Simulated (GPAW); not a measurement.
# A Ta chain with an Al atom on top of one atom: transmission at several levels, part 2 of 2

How well does a Ta chain with an Al atom on top of one atom conduct at low bias, and how far do basis and functional move the answer?

GPAW 26.7.0; GPAW LCAO, PAW setups; Landauer transmission from Green's functions with principal layers (ASE), zero bias.

So far, transmission at the Fermi level (one spin): step 2 (double-zeta polarised basis, PBE, GPAW) 4.82; step 3 (basis szp(dzp), PBE, GPAW) 4.85; step 4 (basis sz(dzp), PBE, GPAW) 4.77; step 5 (LDA) 4.96.

### 8. Grid spacing 0.22, smearing 0.2: h = 0.22 and width = 0.2

The real-space grid carries density and potential; a coarse one breaks translation symmetry along the lead and scatters electrons that should pass. Smearing helps the SCF of a metal converge, but it blurs occupations at band edges near the Fermi level.

This step: GPAW LCAO, PAW setups; Landauer transmission from Green's functions with principal layers (ASE), zero bias (GPAW 26.7.0).

run.py reads:

```python
import json
import numpy as np
from ase import Atoms
from ase.transport.calculators import TransportCalculator
from gpaw import GPAW, FermiDirac
from gpaw.lcao.tools import get_lcao_hamiltonian
from scipy.linalg import eigh

# The junction with lead layers at both ends, along the third cell vector
device = Atoms(
    ['Ta', 'Ta', 'Ta', 'Ta', 'Ta', 'Ta', 'Ta', 'Ta', 'Al', 'Ta', 'Ta', 'Ta', 'Ta', 'Ta', 'Ta', 'Ta'],
    positions=[
        [4.50000, 4.50000, 1.20000],
        [4.50000, 4.50000, 3.60000],
        [4.50000, 4.50000, 6.00000],
        [4.50000, 4.50000, 8.40000],
        [4.50000, 4.50000, 10.80000],
        [4.50000, 4.50000, 13.20000],
        [4.50000, 4.50000, 15.60000],
        [4.50000, 4.50000, 18.00000],
        [6.79010, 4.50000, 18.00000],
        [4.50000, 4.50000, 20.40000],
        [4.50000, 4.50000, 22.80000],
        [4.50000, 4.50000, 25.20000],
        [4.50000, 4.50000, 27.60000],
        [4.50000, 4.50000, 30.00000],
        [4.50000, 4.50000, 32.40000],
        [4.50000, 4.50000, 34.80000]],
    cell=[[9.0, 0.0, 0.0], [0.0, 9.0, 0.0], [0.0, 0.0, 36.0]],
    pbc=True)

# One principal layer of the lead: the first 5 atoms of the device
lead = Atoms(
    ['Ta', 'Ta', 'Ta', 'Ta', 'Ta'],
    positions=[
        [4.50000, 4.50000, 1.20000],
        [4.50000, 4.50000, 3.60000],
        [4.50000, 4.50000, 6.00000],
        [4.50000, 4.50000, 8.40000],
        [4.50000, 4.50000, 10.80000]],
    cell=[[9.0, 0.0, 0.0], [0.0, 9.0, 0.0], [0.0, 0.0, 12.0]],
    pbc=True)

settings = dict(mode='lcao', basis='dzp', xc='PBE', h=0.22,
                occupations=FermiDirac(0.2), maxiter=250,
                mixer=dict(beta=0.1, nmaxold=8, weight=100.0),
                convergence=dict(density=0.0001))
energies = np.arange(-2, 2 + 1e-9, 0.05)
eta = 0.0001
n1, n2 = 1, 1
# k and -k transmit alike, so half of the mesh across the current serves
mesh = [(i, j) for i in range(n1) for j in range(n2) if (i, j) <= (-i % n1, -j % n2)]
weights = np.array([1 if (i, j) == (-i % n1, -j % n2) else 2 for i, j in mesh]) / (n1 * n2)

# [... helper functions left out ...]
fermi_lead = ground_state(lead, (1, 1, 10), 'lead.txt')
fermi_device = ground_state(device, (1, 1, 2), 'device.txt')
# [... loop over the mesh left out, but for ...]
        # Shift the lead onto the potential of the device's first layer
        shift = ((H[:, 0, 0] - H0[:, 0, 0]) / S0[0, 0]).real.mean()
# [...]
kT = 8.617333e-5 * 500
bias = [0.1, 0.2, 0.5, 1.0, 1.5, 2.0]
# [... integrals and printing left out ...]
```

Started as:

```bash
$ OMP_NUM_THREADS=1 OPENBLAS_NUM_THREADS=1 python run.py
```

What it wrote:

```text
basis functions: device 448, principal layer 145
Fermi level: lead -2.2843 eV, device -2.2630 eV; lead shifted by -0.0022 eV
largest coupling past the next layer 9.06e-08 eV, largest misfit of the first layer 0.013 eV
  E-E_F (eV)   T (one spin)  [channel counts left out]
    -2.000    2.4890e+00
    -1.950    2.5293e+00
    -1.900    2.5608e+00
    -1.850    2.5911e+00
    -1.800    2.6212e+00
    -1.750    2.6488e+00
    -1.700    2.8944e+00
    -1.650    2.7350e+00
    -1.600    2.7240e+00
    -1.550    2.7226e+00
    -1.500    2.7224e+00
    -1.450    2.7223e+00
    -1.400    2.7222e+00
    -1.350    2.7225e+00
    -1.300    2.7240e+00
    -1.250    2.7271e+00
[...]
1.650    3.8228e+00
     1.700    3.7518e+00
     1.750    3.6673e+00
     1.800    3.5707e+00
     1.850    3.4589e+00
     1.900    3.3239e+00
     1.950    3.1522e+00
     2.000    2.9124e+00
conductance at 500 K: 4.7098 G0 a cell; thermopower -6.912 uV/K
current from the zero-bias T(E) at 0.1 V: 36.413 uA
current from the zero-bias T(E) at 0.2 V: 72.375 uA
current from the zero-bias T(E) at 0.5 V: 175.1 uA
current from the zero-bias T(E) at 1.0 V: 333.83 uA
current from the zero-bias T(E) at 1.5 V: 476.9 uA
current from the zero-bias T(E) at 2.0 V: 611.55 uA
```

Elapsed: 2.6 min, on 1 thread of Arm Neoverse V2, shared host; peak memory 1.2 GiB.

Numbers from this step:

```yaml
conductance: 4.710 G₀
largest_coupling_past_the_next_principal_layer: 9.06e-8 eV
largest_misfit_of_the_first_principal_layer: 0.01290 eV
shift_that_aligns_the_lead: -0.002181 eV
transmission_at_the_fermi_level_one_spin: 4.798
```

One spin. Transmission, zone mean against energy, zero at the Fermi level:

```tsv
energy (eV)	transmission, zone mean
-2.0000	2.49
-1.7500	2.65
-1.5000	2.72
-1.2500	2.73
-1.0000	2.80
-0.7500	2.96
-0.7000	2.97
-0.5000	3.30
-0.2500	3.55
0.0000	4.80
0.1500	4.91
0.2500	4.86
0.5000	4.65
0.7500	4.33
1.0000	3.82
1.2500	3.27
1.5000	3.67
1.6000	3.87
1.7500	3.67
2.0000	2.91
```

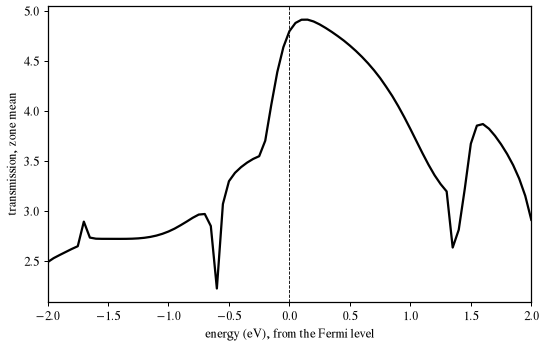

Transmission, zone mean, plotted against energy.

Not self-consistent under bias; the bias window is split evenly. Current through one cell, from the zero-bias transmission against bias:

```tsv
bias (V)	current through one cell, from the zero-bias transmission (mA)
0.100	0.0364
0.200	0.0724
0.500	0.175
1.000	0.334
1.500	0.477
2.000	0.612
```

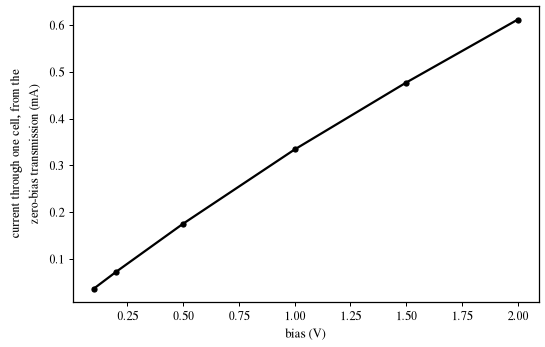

Current through one cell, from the zero-bias transmission, plotted against bias.

Transmission of the three most open eigenchannels against energy, zero at the Fermi level:

```tsv
energy (eV)	channel 1	channel 2	channel 3
-2.000	0.940	0.905	0.644
-1.800	0.967	0.958	0.697
-1.600	0.996	0.967	0.739
-1.400	0.996	0.972	0.752
-1.200	0.997	0.973	0.754
-1.000	0.997	0.968	0.753
-0.800	0.998	0.942	0.754
-0.600	0.998	0.766	0.459
-0.400	0.998	0.996	0.828
-0.200	0.999	0.996	0.952
0.000	0.998	0.996	0.992
0.200	0.998	0.997	0.952
0.400	0.998	0.998	0.966
0.600	0.998	0.997	0.965
0.800	0.998	0.995	0.961
1.000	0.998	0.988	0.957
1.200	0.998	0.963	0.952
1.400	0.998	0.943	0.851
1.600	0.995	0.990	0.983
1.800	0.997	0.993	0.866
2.000	0.997	0.933	0.693
```

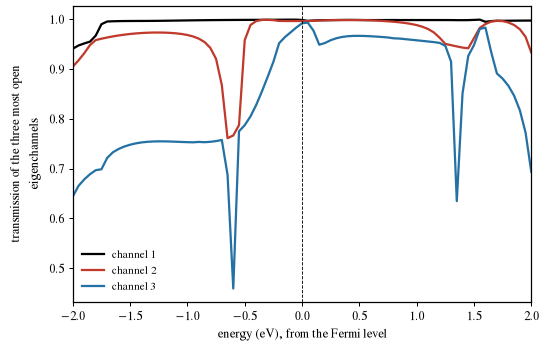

Transmission of the three most open eigenchannels against energy.

The conductance equals that of the dzp run to 0.2 %.

### 9. Another change of settings

A last run, with other settings again.

Changes to run.py since step 8:

```diff
@@ -31,16 +31,13 @@
 
-# One principal layer of the lead: the first 5 atoms of the device
+# One principal layer of the lead: the first 2 atoms of the device
 lead = Atoms(
-    ['Ta', 'Ta', 'Ta', 'Ta', 'Ta'],
+    ['Ta', 'Ta'],
     positions=[
         [4.50000, 4.50000, 1.20000],
-        [4.50000, 4.50000, 3.60000],
-        [4.50000, 4.50000, 6.00000],
-        [4.50000, 4.50000, 8.40000],
-        [4.50000, 4.50000, 10.80000]],
-    cell=[[9.0, 0.0, 0.0], [0.0, 9.0, 0.0], [0.0, 0.0, 12.0]],
+        [4.50000, 4.50000, 3.60000]],
+    cell=[[9.0, 0.0, 0.0], [0.0, 9.0, 0.0], [0.0, 0.0, 4.8]],
     pbc=True)
 
-settings = dict(mode='lcao', basis='dzp', xc='PBE', h=0.22,
-                occupations=FermiDirac(0.2), maxiter=250,
+settings = dict(mode='lcao', basis='dzp', xc='PBE', h=0.2,
+                occupations=FermiDirac(0.1), maxiter=50,
                 mixer=dict(beta=0.1, nmaxold=8, weight=100.0),
```

What it wrote:

```text
LinAlgError: The leading minor of order 36 of B is not positive definite. The factorization of B could not be completed and no eigenvalues or eigenvectors were computed.
```

Elapsed: 2.4 min, on 1 thread; peak memory 1.4 GiB.

The run ended with an error.

The program's message: “LinAlgError: The leading minor of order 36 of B is not positive definite. The factorization of B could not be completed and no eigenvalues or eigenvectors were computed.”

The change that led to it: n_lead = 2 and period = 4.8.

### 10. Results

- conductance: 4.71 G₀
- transmission at the Fermi level, mean of the spins: 4.82

What this shows: In the dzp basis the junction conducts 4.71 G₀ at 500 K, with T = 4.82 a spin at the Fermi level; the sz basis reaches that conductance within 10 %. At the Fermi level the three most open eigenchannels pass 1.00, 0.99 and 0.99. Measured against the first run (dzp), the nearest curve is that of dzp-LDA (r.m.s. 0.17) and the farthest that of sz (0.29). Over the compared runs wall time goes from 79 s (sz) to 175 s (dzp), on a shared host. The geometry was built from estimated bond lengths and not relaxed, so the numbers describe this model structure. The run had no spin polarisation, so a magnetic state, which chains and small molecules with open shells often have, wasn't tested. Spin-orbit coupling is left out, which matters for the heavy atoms here. An evenly spaced straight chain is an idealisation: free chains tend to dimerise, zigzag or, where a band edge lies near the Fermi level, turn magnetic. The currents use the zero-bias T(E) throughout, which holds only while the bias is small against the distance to the nearest feature. The thermopower isn't quoted: it samples T(E) farther from the Fermi level than the conductance does, and the energy grid wasn't tested for it.

[Logs are printed without paths, hosts, clocks, repeated set-up lines and the standing remarks that a program may print on its own settings, such as how far it seeks lower states.]

[Hosts, paths, dates, database ids (printed as entryN), source tags and the programs' standing remarks are cut or masked in the printed files.]
